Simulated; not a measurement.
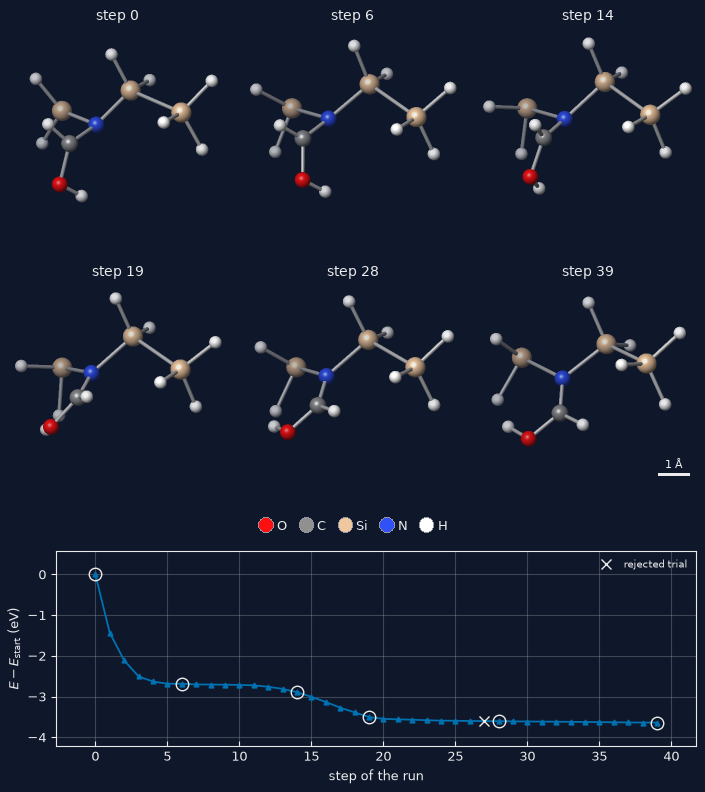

Frames of a relaxation of CH$_{9}$NOSi$_{3}$, marked on the history of the run. The picture is a ball-and-stick view, seen at a tilt.

The run prepares the start of a later molecular dynamics calculation, from a guessed geometry.

These are results of an electronic-structure code, UKS BLYP-D4/6-31G, not measurements. Settings: collinear spin; force threshold 0.02 eV/Å; at most 40 steps.

### Describe the path.

The relaxation stopped without meeting its thresholds, so the last structure isn't shown to be converged. It used up its limit of 40 steps. After 38 accepted moves (39 points after the start) the energy has fallen by 3.639 eV. Largest force component: 7.9 eV/Å at the start, 0.1 eV/Å at the end. The line search rejected the trial step at point 27 of the run. An H atom moves most after the best rigid fit: 2.61 Å. By element the largest moves are H 2.61 Å, C 0.89 Å, Si 0.58 Å, O 0.19 Å, N 0.14 Å. Among the contacts that change: C–Si 2.285 → 2.997 Å, Si–Si 2.741 → 3.249 Å, N–Si 1.582 → 2.049 Å, N–Si 1.652 → 1.861 Å. Among the angles between lasting bonds that change: N–Si–H 118.2° → 89.8°, C–N–Si 96.5° → 124.5°, N–Si–H 116.5° → 90.4°. From step 0 to 6: an H atom moves most (0.62 Å), energy −2.684 eV. From step 6 to 14: H atoms move most (0.86 Å), energy −0.205 eV. From step 14 to 19: an H atom moves most (0.93 Å), energy −0.613 eV. From step 19 to 28: an H atom moves most (0.68 Å), energy −0.102 eV. From step 28 to 39: an H atom moves most (0.83 Å), energy −0.035 eV.

```tsv
step	E − E(0), eV	largest force component, eV/Å	note
0	0.0000	7.8622	
1	-1.4323	4.4201	
2	-2.1102	2.4116	
3	-2.5047	1.0020	
4	-2.6282	0.8326	
5	-2.6844	0.3583	
6	-2.6845	0.2780	
7	-2.7004	0.3195	
8	-2.7041	0.0762	
9	-2.7078	0.0857	
10	-2.7134	0.2793	
12	-2.7573	0.4381	
13	-2.8101	0.5946	
15	-3.0048	0.7537	
16	-3.1304	0.8528	
18	-3.3859	0.8677	
19	-3.5018	0.3186	
21	-3.5578	0.1856	
22	-3.5674	0.2721	
24	-3.5908	0.1925	
25	-3.5937	0.2540	
27	-3.5953	0.3569	rejected
28	-3.6039	0.1210	
30	-3.6112	0.1916	
31	-3.6137	0.2398	
33	-3.6198	0.2987	
34	-3.6226	0.4204	
36	-3.6304	0.1971	
37	-3.6346	0.1416	
39	-3.6386	0.1010
```

Cost: the BLYP-D4/6-31G relaxation behind this (15 atoms in its input) lasted 5.4 min of wall time on 2 threads of Arm Neoverse N1, with a peak memory of 0.19 GiB. Command: `dft run input.yaml --threads 2 --pin off --max-ram 3072MiB --backend cpu --events-out ev --progress --plain --runs-dir out`. The host was shared with other jobs. The program was a development build.
